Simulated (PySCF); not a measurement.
C$_{5}$H$_{9}$NOSi (SMILES Cn1cccc1O[SiH3])

```xyz
17

C    -1.4629   -1.5222   -0.6641
N    -1.0703   -0.1855   -0.3174
C    -1.8764    0.9161   -0.2856
C    -1.1374    1.9874    0.1281
C     0.1752    1.5270    0.3653
C     0.1763    0.1871    0.0846
O     1.1470   -0.7413    0.1373
Si    2.7190   -0.6184    0.5346
H    -0.6111   -2.0451   -1.0988
H    -1.7960   -2.0747    0.2197
H    -2.2762   -1.4896   -1.3882
H    -2.9086    0.8477   -0.5655
H    -1.4867    2.9931    0.2509
H     1.0178    2.0984    0.6988
H     2.8778   -0.1330    1.9060
H     3.0847   -2.0168    0.3655
H     3.4207    0.2819   -0.3810
```

Geometry: GFN2-xTB.

Theory: PBE0/pcSseg-1, SCF density, gas phase, non-relativistic (PySCF).

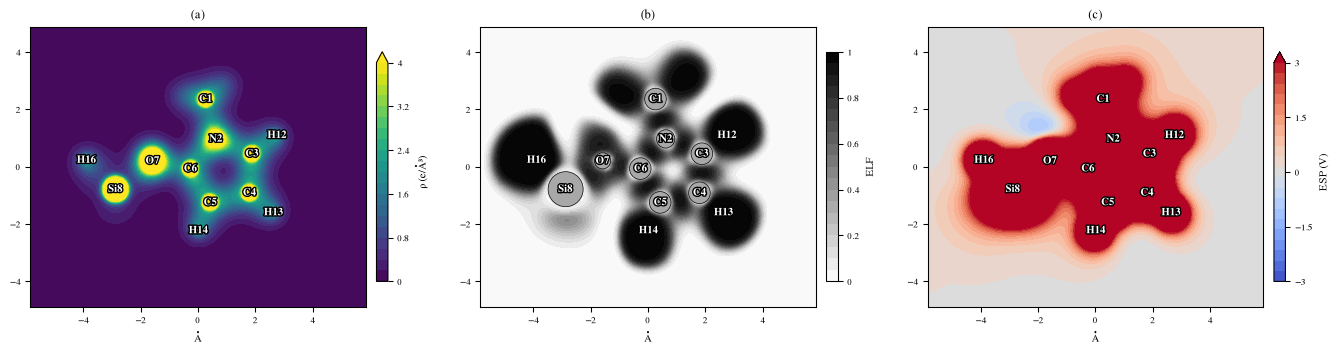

Figure 1. (a) electron density; (b) electron localisation function; (c) molecular electrostatic potential on the plane of atoms N2, C6 and O7. Grey discs cover the atomic cores in the ELF map.

Describe what can be read from this map.

- The section cuts through C, N, O, Si and H sites.
- C–O (1.34 Å): the density is about 2.3 e/Å³ at the midpoint, with its minimum of 2 e/Å³ about 0.5 Å from C; the ELF peaks at about 0.90 between the atoms; a shared but strongly polarised pair.
- C–N (1.36 Å): the density is about 2.3 e/Å³ at the midpoint; the ELF peaks at about 0.90 between the atoms (a covalent bond).
- C–C (1.37 Å): ρ at the midpoint is about 2.2 e/Å³; the ELF peaks at about 0.95 between the atoms; a covalent bond.
- Si–O (1.63 Å): ρ at the midpoint is about 1.1 e/Å³; the ELF peaks at about 0.85 between the atoms: a polar covalent bond.
- C–H (1.07 Å): ρ at the midpoint is about 2 e/Å³; the ELF climbs to about 1 towards the hydrogen, as it does in any bond to H; a covalent bond by its length.
- The ELF also peaks beside O7, away from the bonds: lone-pair regions.
- In this plane, outside the dense part of the molecule, the potential is most negative (−1.0 V) near O7.

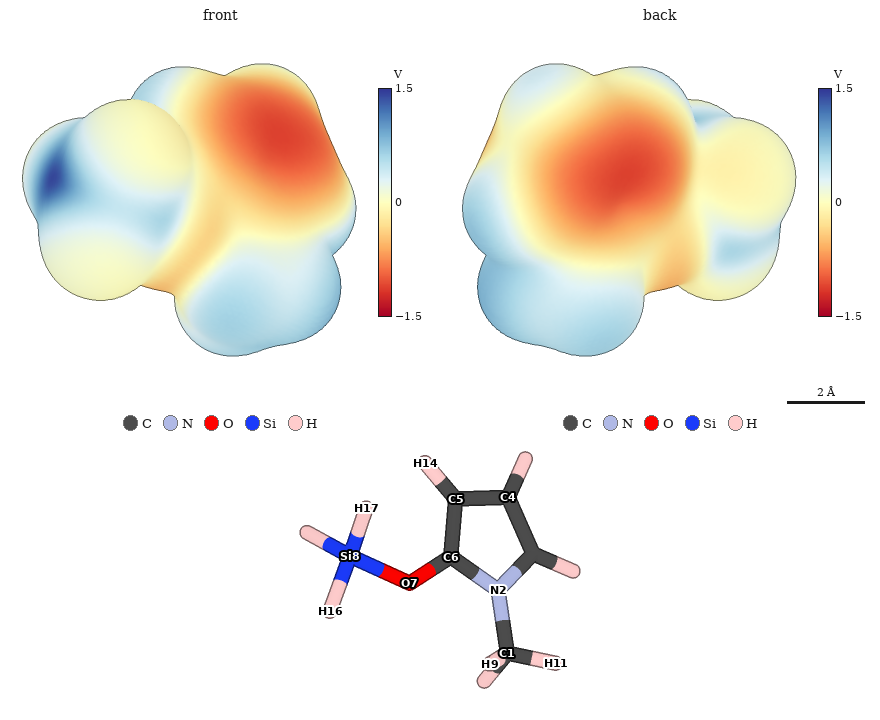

Figure 2. The electrostatic potential painted on the density surface at 0.001 e/bohr³, seen from the front and from behind; the colour scale runs from red (negative) to blue (positive). The bare structure is drawn below in the same view.

Describe the electrostatic potential map.

The most negative region (about −1.1 V) lies over the π face of C4 and C5, the most positive (about +1.3 V) over Si8.

What dipole moment does the calculation give?

Its dipole moment is 1.54 D.

Run time: the PBE0/pcSseg-1 NMR shielding run behind this (17 atoms in its input) took 57 s on one thread of Arm Neoverse N1, with a peak memory of 0.84 GiB. The host was shared, so the time is rough.
